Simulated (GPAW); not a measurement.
# Bands of AlN along high-symmetry lines

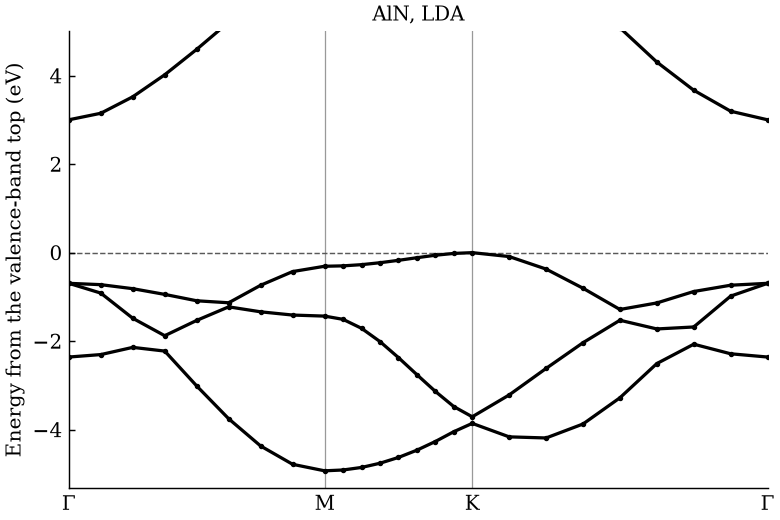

A single layer of AlN with a hexagonal cell, flat, with a = 3.092 Å in the plane. These bands were taken from an LDA calculation by GPAW (a plane-wave cutoff of 600 eV). Dots are the computed points. Zero is the top of the valence band.

Along this path the valence-band top lies at K and the conduction-band bottom at Γ. The gap between them is 3.00 eV and indirect; the smallest vertical gap is 3.70 eV, at Γ. The uppermost set of filled bands, three in number, spans 4.9 eV on these lines. LDA as a rule gives too small a gap, so the measured one is probably larger.

| point | highest filled (eV) | lowest empty (eV) | difference (eV) |
| --- | --- | --- | --- |
| Γ | −0.69 | 3.00 | 3.70 |
| M | −0.31 | 5.29 | 5.60 |
| K | 0.00 | 6.05 | 6.05 |

Some of these levels lie outside the frame of the plot.

Wall times in the study that this comes from, which may hold more runs than are used here (GPAW, LDA, AlN, 2 atoms, cutoff 600 eV), all on 16 MPI ranks of Arm Neoverse V2, shared host:

| run | k-mesh | wall time |
| --- | --- | --- |
| SCF | 12×12×1 | 3.4 s |
| bands | – | 3.2 s |

Each time is that of one step. Some steps read the files of earlier runs, which need not all be listed here.
